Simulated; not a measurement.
**Sn4SeS7 (Se on 12 % of the S sites, one arrangement): unfolded bands**

Aim: the bands of Sn4SeS7 (Se on 12 % of the S sites, one arrangement) unfolded onto the small cell's zone, to see what the second element does to them. Spin–orbit coupling is left out of the bands unless a step names it.

Method: DFT, PBE, plane-wave PAW, default files, scalar-relativistic.

The structure was built from a prototype and need not be the compound's stable phase.

**1. The structure**

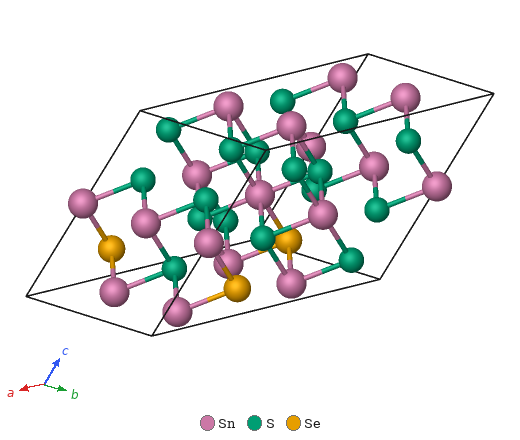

The starting structure, seen from a free direction (tin pink, sulfur teal, selenium orange). This picture shows the conventional cell, with its axes. Some periodic images of atoms are drawn too.

**2. Relaxation**

Atoms near a foreign or missing neighbour move off the ideal sites, so they are relaxed first.

input.yaml

```yaml
crystal:
  lattice:
    - [-1.83025, 3.1700859906, -5.9015]
    - [-1.83025, 3.1700859906, 5.9015]
    - [7.321, 0.0, 0.0]
  atoms:
    - { symbol: Sn, position: [0.0, 0.0, 0.0] }
    - { symbol: Sn, position: [0.5, 0.5, 0.0] }
    - { symbol: Sn, position: [0.0, 0.0, 0.5] }
    - { symbol: Sn, position: [0.5, 0.5, 0.5] }
    - { symbol: S, position: [0.7916666666, 0.5416666666, 0.3333333334] }
    - { symbol: S, position: [0.2916666666, 0.0416666666, 0.3333333334] }
    - { symbol: S, position: [0.7916666666, 0.5416666666, 0.8333333333] }
    - { symbol: S, position: [0.2916666666, 0.0416666666, 0.8333333333] }
    - { symbol: S, position: [0.2083333333, 0.4583333334, 0.1666666666] }
    - { symbol: Se, position: [0.7083333333, 0.9583333334, 0.1666666666] }
    - { symbol: S, position: [0.2083333333, 0.4583333334, 0.6666666666] }
    - { symbol: S, position: [0.7083333333, 0.9583333334, 0.6666666666] }
kpoints:
  mp_grid: { grid: [4, 4, 4] }
scf:
  occupations: { method: fermi_dirac, width: 0.02 }
  n_extra_bands: 11
hamiltonian:
  xc: pbe
  pseudopotentials: { kind: paw }
output:
  forces: true
relax:
  f_tol: 0.04
  max_steps: 40
```

Run with:

```console
> dft run input.yaml --threads 8 --pin off --max-ram 12288MiB --backend cpu --events-out ev --progress --plain --runs-dir out
```

Numbers of over 12 decimals in the logs are rounded to 6 here.

The log of the run:

```text
scf.n_extra_bands = 11 over 57 filled bands (N_el = 114.0): the run solves 68 bands
Engine: dft, x86_64-unknown-linux-gnu
Pseudopotentials: kind: paw
Pseudopotential: Sn, paw, valence charge 14, recommended cutoff 420 eV (normal), Sn.paw
Pseudopotential: S, paw, valence charge 6, recommended cutoff 420 eV (normal), S.paw
Pseudopotential: Se, paw, valence charge 16, recommended cutoff 420 eV (normal), Se.paw
Functional definition: PBE
  parameter kappa = 0.804
  parameter beta = 0.066725
  exchange = pbe_x(kappa = kappa, mu = beta*pi^2/3)
  correlation = pbe_c(beta = beta)
Crystal: 12 atoms, lattice volume = 273.926 Å³
Basis set: ecut = 420 eV, 5359 PW (Γ), exchange–correlation on 96×96×100 points (8 copies of the dense FFT grid, shifted against one another)
Bands: 68, of which v1, the nominal top of the filled ones, is band 57 counted from 1 (56 counted from 0)
Symmetry: 2 space group operations
Space group: Cm (ITA 8), of the structure as read, at distance tolerance 6.5e-5 Å
k-points: 24 of 64 (time reversal used)
Non-local potential: Sn, projectors of the file, l = 0: 2, l = 1: 2, l = 2: 2, l = 3: 2
Non-local potential: S, projectors of the file, l = 0: 2, l = 1: 2, l = 2: 2
Non-local potential: Se, projectors of the file, l = 0: 2, l = 1: 2, l = 2: 3, l = 3: 1
PAW form: soft (Blöchl's): semilocal exchange-correlation on the pseudo side does not see the compensation charge
PAW one-centre angular grid: Sn, 590 points (default); XC on 64 Gauss nodes
PAW one-centre angular grid: S, 110 points (default); XC on 64 Gauss nodes
PAW one-centre angular grid: Se, 590 points (default); XC on 64 Gauss nodes
Initial density: superposition of atomic densities (neutral atoms: chi_scale 0, normalization atom), corrected by the library's trained network
Initial wavefunctions: pseudopotential atomic-orbital guess
Functional: x = pbe(κ = 0.804, μ = 0.219515), c = pbe(β = 0.066725)
SCF iter   1: F=—  HF=-35884.387242 eV  |F-HF|=—  |Δ(HF+E_count)|=         —  Δρ=1.15e-3  dr2=2.81e-3  ethr=1.77e-3  ⟨swp⟩=7.7  Hψ=7023  notcnv=0  defer=1
preconditioner: auto → Resta (q_TF=auto, 2.357 Å⁻¹)  ε∞=3.2  [insulator: Δε(μ)=1.359 eV  Ē_g=15.399 eV  σ=0.020 eV  W_gap=1.00  n_scr=70 (ndim 8)  ℏωp=22.9 eV  f_vac=0.026  D(μ)=0.00/eV (n_scr^D=0)  ε∞_Penn≈3.2]
SCF iter   2: F=—  HF=-35884.383510 eV  |F-HF|=—  |Δ(HF+E_count)|=   3.73e-3  Δρ=6.34e-4  dr2=8.97e-4  ethr=2.46e-6  ⟨swp⟩=2.2  Hψ=3327  notcnv=0  defer=140
SCF iter   3: F=—  HF=-35884.384058 eV  |F-HF|=—  |Δ(HF+E_count)|=   5.48e-4  Δρ=2.98e-4  dr2=1.87e-4  ethr=7.87e-7  ⟨swp⟩=2.0  Hψ=2842  notcnv=0  defer=140
SCF iter   4: F=—  HF=-35884.384035 eV  |F-HF|=—  |Δ(HF+E_count)|=   2.27e-5  Δρ=1.21e-4  dr2=2.88e-5  ethr=1.64e-7  ⟨swp⟩=2.0  Hψ=2833  notcnv=0  defer=140
iter 5 did not close the SCF: its close was put off for the readings that it lacked (scf_convergence_deferred on its scf_iter line)
SCF iter   5: F=-35884.384022 eV  HF=-35884.384027 eV  |F-HF|=5.30e-6  |Δ(HF+E_count)|=   7.61e-6  Δρ=3.48e-5  dr2=5.48e-6  ethr=2.53e-8  ⟨swp⟩=2.0  Hψ=2713  notcnv=0  defer=140
SCF iter   6: F=-35884.384026 eV  HF=-35884.384026 eV  |F-HF|=2.28e-7  |Δ(HF+E_count)|=   1.58e-6  Δρ=1.21e-5  dr2=4.58e-7  ethr=4.80e-9  ⟨swp⟩=1.7  Hψ=4658  notcnv=0
SCF 1 converged in 6 iterations: F = -35884.384026 eV  dr2 = 4.58e-7
  greatest PAW one-centre occupation: 1.000 electrons in one spin orbital (limit 2), on the Se atom at site 9 (counted from 0), in its partial waves of l = 2
relax step   1: F+E_penalty+E_count = -35884.38402567 eV  Δ(F+E_penalty+E_count) = +0.000e0 eV  max|allowed force component| = 1.826e0 eV/Å  Δτ_max = 0.0000 Å  (6 SCF iters, dr2 threshold 4.00e-5 eV, accepted)
Initial density: handed on by an earlier stage of this run
Initial wavefunctions: those handed on with the density
iter 1 solved again at ethr=8.92e-5 eV; its pass at ethr=3.10e-3 eV (dr2=1.02e-1 eV) is discarded
SCF iter   1: F=—  HF=-35884.545320 eV  |F-HF|=—  |Δ(HF+E_count)|=         —  Δρ=6.48e-3  dr2=1.01e-1  ethr=8.92e-5  ⟨swp⟩=1.0  Hψ=5860  notcnv=0  defer=165
preconditioner: auto → Resta (q_TF=auto, 2.357 Å⁻¹)  ε∞=3.2  [insulator: Δε(μ)=1.168 eV  Ē_g=15.290 eV  σ=0.020 eV  W_gap=1.00  n_scr=70 (ndim 8)  ℏωp=22.9 eV  f_vac=0.022  D(μ)=0.00/eV (n_scr^D=0)  ε∞_Penn≈3.2]
SCF iter   2: F=—  HF=-35884.515387 eV  |F-HF|=—  |Δ(HF+E_count)|=   2.99e-2  Δρ=2.87e-3  dr2=1.73e-2  ethr=8.82e-5  ⟨swp⟩=2.0  Hψ=2880  notcnv=0  defer=165
SCF iter   3: F=—  HF=-35884.511332 eV  |F-HF|=—  |Δ(HF+E_count)|=   4.05e-3  Δρ=6.44e-4  dr2=1.65e-3  ethr=1.52e-5  ⟨swp⟩=2.0  Hψ=2928  notcnv=0  defer=168
SCF iter   4: F=—  HF=-35884.511461 eV  |F-HF|=—  |Δ(HF+E_count)|=   1.28e-4  Δρ=2.69e-4  dr2=2.95e-4  ethr=1.45e-6  ⟨swp⟩=2.0  Hψ=2935  notcnv=0  defer=168
SCF iter   5: F=-35884.511427 eV  HF=-35884.511447 eV  |F-HF|=1.94e-5  |Δ(HF+E_count)|=   1.39e-5  Δρ=8.88e-5  dr2=3.62e-5  ethr=8.77e-8  ⟨swp⟩=3.0  Hψ=5792  notcnv=0
SCF 2 converged in 5 iterations: F = -35884.511427 eV  dr2 = 3.62e-5
relax step   2: F+E_penalty+E_count = -35884.51142748 eV  Δ(F+E_penalty+E_count) = -1.274e-1 eV  max|allowed force component| = 5.759e-1 eV/Å  Δτ_max = 0.1948 Å  (5 SCF iters, dr2 threshold 1.00e-4 eV, accepted)
SCF iter   1: F=—  HF=-35884.547429 eV  |F-HF|=—  |Δ(HF+E_count)|=         —  Δρ=2.30e-3  dr2=1.39e-2  ethr=9.90e-5  ⟨swp⟩=4.7  Hψ=4245  notcnv=0  defer=167
preconditioner: auto → Resta (q_TF=auto, 2.357 Å⁻¹)  ε∞=3.2  [insulator: Δε(μ)=1.249 eV  Ē_g=15.331 eV  σ=0.020 eV  W_gap=1.00  n_scr=70 (ndim 8)  ℏωp=22.9 eV  f_vac=0.024  D(μ)=0.00/eV (n_scr^D=0)  ε∞_Penn≈3.2]
SCF iter   2: F=—  HF=-35884.543154 eV  |F-HF|=—  |Δ(HF+E_count)|=   4.27e-3  Δρ=1.05e-3  dr2=2.44e-3  ethr=1.22e-5  ⟨swp⟩=3.0  Hψ=3228  notcnv=0  defer=167
SCF iter   3: F=—  HF=-35884.542457 eV  |F-HF|=—  |Δ(HF+E_count)|=   6.97e-4  Δρ=2.63e-4  dr2=2.86e-4  ethr=2.14e-6  ⟨swp⟩=2.0  Hψ=2929  notcnv=0  defer=167
SCF iter   4: F=-35884.542417 eV  HF=-35884.542421 eV  |F-HF|=3.88e-6  |Δ(HF+E_count)|=   3.62e-5  Δρ=7.56e-5  dr2=1.94e-5  ethr=1.82e-8  ⟨swp⟩=4.0  Hψ=6842  notcnv=0
SCF 3 converged in 4 iterations: F = -35884.542417 eV  dr2 = 1.94e-5
relax step   3: F+E_penalty+E_count = -35884.54241690 eV  Δ(F+E_penalty+E_count) = -3.099e-2 eV  max|allowed force component| = 7.204e-2 eV/Å  Δτ_max = 0.0403 Å  (4 SCF iters, dr2 threshold 2.07e-5 eV, accepted)
SCF iter   1: F=—  HF=-35884.543523 eV  |F-HF|=—  |Δ(HF+E_count)|=         —  Δρ=3.59e-4  dr2=4.53e-4  ethr=2.81e-6  ⟨swp⟩=2.6  Hψ=2983  notcnv=0  defer=167
preconditioner: auto → Resta (q_TF=auto, 2.357 Å⁻¹)  ε∞=3.2  [insulator: Δε(μ)=1.262 eV  Ē_g=15.332 eV  σ=0.020 eV  W_gap=1.00  n_scr=70 (ndim 8)  ℏωp=22.9 eV  f_vac=0.024  D(μ)=0.00/eV (n_scr^D=0)  ε∞_Penn≈3.2]
SCF iter   2: F=—  HF=-35884.543400 eV  |F-HF|=—  |Δ(HF+E_count)|=   1.23e-4  Δρ=1.62e-4  dr2=5.03e-5  ethr=3.97e-7  ⟨swp⟩=2.6  Hψ=2830  notcnv=0  defer=167
SCF iter   3: F=—  HF=-35884.543267 eV  |F-HF|=—  |Δ(HF+E_count)|=   1.33e-4  Δρ=5.43e-5  dr2=8.81e-6  ethr=4.42e-8  ⟨swp⟩=2.7  Hψ=2805  notcnv=0  defer=167
SCF iter   4: F=—  HF=-35884.543265 eV  |F-HF|=—  |Δ(HF+E_count)|=   2.14e-6  Δρ=1.20e-5  dr2=5.98e-7  ethr=7.73e-9  ⟨swp⟩=2.0  Hψ=2833  notcnv=0  defer=167
SCF iter   5: F=-35884.543264 eV  HF=-35884.543264 eV  |F-HF|=2.19e-8  |Δ(HF+E_count)|=   6.81e-8  Δρ=4.77e-6  dr2=8.79e-8  ethr=8.77e-11  ⟨swp⟩=5.0  Hψ=5959  notcnv=0
SCF 4 converged in 5 iterations: F = -35884.543264 eV  dr2 = 8.79e-8
relax step   4: F+E_penalty+E_count = -35884.54326443 eV  Δ(F+E_penalty+E_count) = -8.475e-4 eV  max|allowed force component| = 1.118e-2 eV/Å  Δτ_max = 0.0047 Å  (5 SCF iters, accepted)
SCF converged after 5 iterations
Free energy (F): -35884.543264 eV
Harris-Foulkes:  -35884.543264 eV  (|F-HF|=2.19e-8)
Internal energy: -35884.543264 eV  (E = F + TS)
E sigma→0 (E₀):  -35884.543264 eV
Fermi energy:    7.531008 eV
--- Per-component energies (eV) ---
  E_band       = -838.957221
  E_kinetic    = 1616.196681
  E_local      = -8847.479599  (includes V_loc(G=0)·N_el)
  E_nonlocal   = -516.510083
  E_hartree    = 4635.516500
  E_xc         = -2307.372267
  E_vxc        = -1087.626928  (∫ρ·V_xc dr)
  E_paw        = -22683.137057  (= ΣΔE_a)
  E_vpaw       = -1274.567541  (= ΣTr[D̂ρ^β])
  E_aug_tail   = -0.000612  (compensation charges beyond the density's cutoff)
  E_ewald      = -7781.756826
  E_smearing   = -0.000000  (= −TS)
  E_closure    = 0.000000  (closes the sum)
  Σ components = -35884.543264   (vs F -35884.543264, Δ=0.00e0)
--- Forces (eV/Å), atoms counted from 1 ---
  atom   1  Sn     0.00193766     0.00021695     0.00280504
  atom   2  Sn     0.00115672     0.00156959     0.00280504
  atom   3  Sn     0.00525102     0.00303168     0.00015746
  atom   4  Sn    -0.00167854    -0.00096911     0.00819555
  atom   5  S     -0.00060608     0.00260447    -0.00362199
  atom   6  S      0.00195250    -0.00182712    -0.00362199
  atom   7  S      0.00225001     0.00129904    -0.00131202
  atom   8  S     -0.00086729    -0.00050073    -0.00112592
  atom   9  S      0.00042764     0.00024690     0.00009773
  atom  10  Se    -0.01118214    -0.00645601     0.00613308
  atom  11  S     -0.00025136     0.00200054    -0.00523707
  atom  12  S      0.00160684    -0.00121795    -0.00523707
  max |Σ_I F_I| component: 3.79e-5 eV/Å
--- Relaxed structure (4 steps of the walk, 4 accepted, 0 SCFs on fresh bases) ---
  F+E_penalty+E_count = -35884.54326443 eV   max|allowed force component| = 1.118e-2 eV/Å
  atoms:
    - { symbol: Sn, position: [0.00199071, -0.00103126, -0.000804405] }
    - { symbol: Sn, position: [0.500227, 0.497205, -0.000804405] }
    - { symbol: Sn, position: [0.000757431, 0.000599062, 0.501356] }
    - { symbol: Sn, position: [0.501057, 0.499128, 0.500185] }
    - { symbol: S, position: [0.794339, 0.541285, 0.333945] }
    - { symbol: S, position: [0.292660, 0.039606, 0.333945] }
    - { symbol: S, position: [0.793750, 0.539447, 0.833197] }
    - { symbol: S, position: [0.292934, 0.039079, 0.832012] }
    - { symbol: S, position: [0.209205, 0.456957, 0.166161] }
    - { symbol: Se, position: [0.694836, 0.971336, 0.166172] }
    - { symbol: S, position: [0.209390, 0.458463, 0.667317] }
    - { symbol: S, position: [0.708855, 0.957927, 0.667317] }
```

It took 13 s on 8 threads of AMD EPYC 7B13 (Zen 3), shared host; peak memory 1.3 GiB; 88 s of CPU time.

Step by step:

```csv
step,energy less that of the first step (eV),largest force component (eV/Å)
1,0.0000,1.8262
2,-0.1274,0.5759
3,-0.1584,0.0720
4,-0.1592,0.0112
```

Forces are held to the 2 operations that the run works with; a distortion that breaks them can't arise in this run.

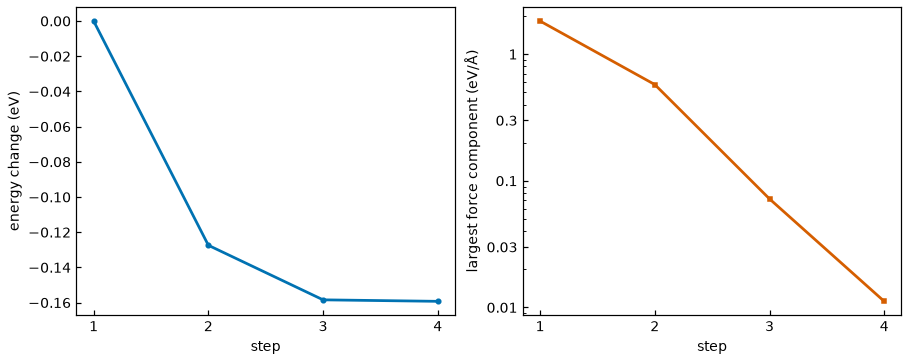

Energy and largest force along the relaxation.

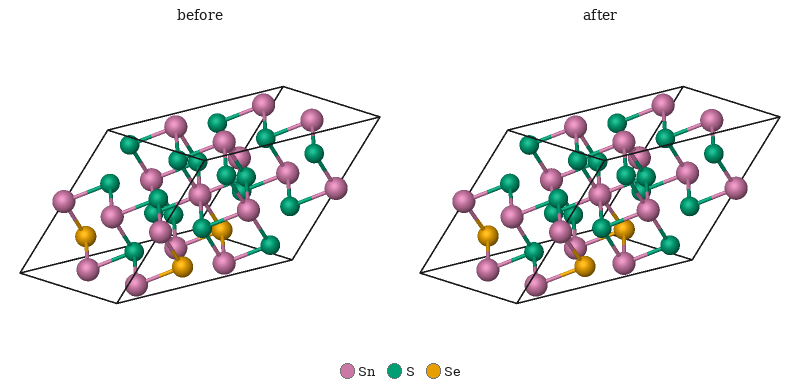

The structure before and after the relaxation, drawn at the same scale.

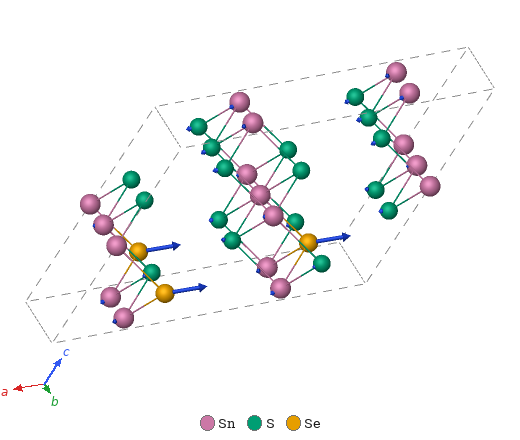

Displacements in the relaxation, exaggerated; the longest in the cell stands for 0.16 Å. Some periodic images of atoms are drawn too.

The atoms that moved most (Å):

```csv
atom,dx,dy,dz,length
Se10,-0.003,-0.002,0.156,0.156
S7,-0.001,0.000,-0.025,0.025
S8,-0.007,-0.004,-0.023,0.024
Sn2,-0.001,-0.008,-0.018,0.020
Sn1,-0.008,0.003,-0.018,0.020
S5,0.000,0.007,-0.018,0.019
S6,0.006,-0.003,-0.018,0.019
S9,-0.003,-0.002,-0.013,0.014
```

Final coordinates:

```cif
data_structure
_symmetry_space_group_name_H-M 'P 1'
_symmetry_Int_Tables_number 1
_cell_length_a 6.9446
_cell_length_b 6.9446
_cell_length_c 7.3210
_cell_angle_alpha 105.281
_cell_angle_beta 105.281
_cell_angle_gamma 116.380
_cell_volume 273.93
loop_
_atom_site_label
_atom_site_type_symbol
_atom_site_fract_x
_atom_site_fract_y
_atom_site_fract_z
_atom_site_occupancy
Sn1 Sn 0.00199 0.99897 0.99920 1
Sn2 Sn 0.50023 0.49720 0.99920 1
Sn3 Sn 0.00076 0.00060 0.50136 1
Sn4 Sn 0.50106 0.49913 0.50019 1
S5 S 0.79434 0.54129 0.33394 1
S6 S 0.29266 0.03961 0.33394 1
S7 S 0.79375 0.53945 0.83320 1
S8 S 0.29293 0.03908 0.83201 1
S9 S 0.20920 0.45696 0.16616 1
Se10 Se 0.69484 0.97134 0.16617 1
S11 S 0.20939 0.45846 0.66732 1
S12 S 0.70885 0.95793 0.66732 1
```

This step gave:

| Item | Value |
| --- | --- |
| free energy | -35884.5433 eV |
| Fermi energy | 7.531 eV |
| gap by band count | 1.258 eV |
| symmetry operations | 2 |

The relaxation ends 13 meV an atom lower, with a largest force component of 0.011 eV/Å.

[end of part 1 of 3]

[Logs are printed without paths, hosts, clocks, repeated set-up lines and the standing remarks that a program may print on its own settings, such as how far it seeks lower states.]

[Hosts, paths, dates, database ids (printed as entryN), source tags and the programs' standing remarks are cut or masked in the printed files.]

[Maps of the electrostatic potential energy from the program leave out the sawtooth potential of an applied field or a dipole correction, so their vacuum need not be flat; work functions include it.]
